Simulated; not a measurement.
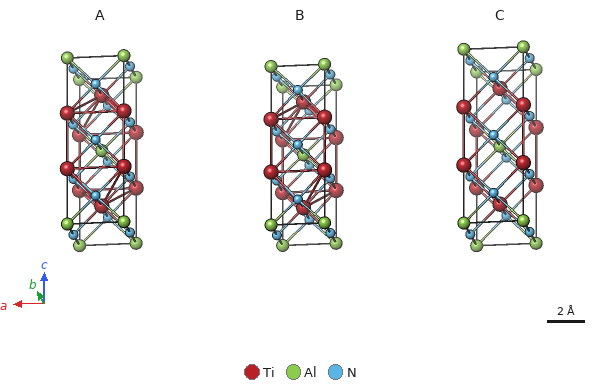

3 geometries from one relaxation of crystalline Ti2AlN3 (a generated structure, set up in Immm) (coarse preliminary run), in shuffled order. A ball-and-stick model of the conventional cell (2 times the calculation's cell), seen from a free direction. Lengths and directions refer to the drawn axes.

Method: DFT PBE, scalar-relativistic, plane waves, PAW. Settings: plane-wave cutoff 420 eV; k-point mesh 6 × 6 × 6; occupations gaussian; smearing width 0.1 eV; collinear spin; cell and atoms relaxed; force threshold 0.04 eV/Å; at most 70 steps.

Question: Order the frames from highest to lowest energy.

Answer: C, A, B. They are steps 0, 1, 7, at +566 meV per atom, +177 meV per atom relative to the last. Over 5 accepted moves (7 points after the start) the energy falls by 566 meV per atom. Largest force component: 0.78 eV/Å at the start, 0.0099 eV/Å at the end. The pressure goes from −40.74 to 0.09 GPa. At 2 points the geometry stayed and the basis and grid were re-selected for the new cell (energy shift of 2.7 meV per atom at most each time). The largest moves relative to the cell, 0.11 Å, are those of N atoms. Ti and Al stay in place. The drawn cell changes as follows: a 3.282 → 2.951 Å (−10.1 %), b 4.642 → 4.191 Å (−9.7 %), c 9.846 → 8.981 Å (−8.8 %); the volume changes by −26.0 %. Among the contacts that change: Ti–Ti 3.282 → 2.951 Å, Al–N 2.321 → 2.026 Å, Ti–Ti 3.282 → 2.989 Å, Al–N 2.321 → 2.096 Å. Among the angles between lasting bonds that change: Ti–N–Ti 180.0° → 174.2°, Ti–N–Ti 90.0° → 85.1°, Ti–N–Al 180.0° → 175.8°. The space group stays Immm (No. 71). The program noted that the starting moments weren't kept. The run took 3.4 min on 1 thread of Intel(R) Xeon(R) Processor @ 2.50GHz (Skylake/Cascade Lake), with other jobs on the host, peak memory 0.49 GiB.
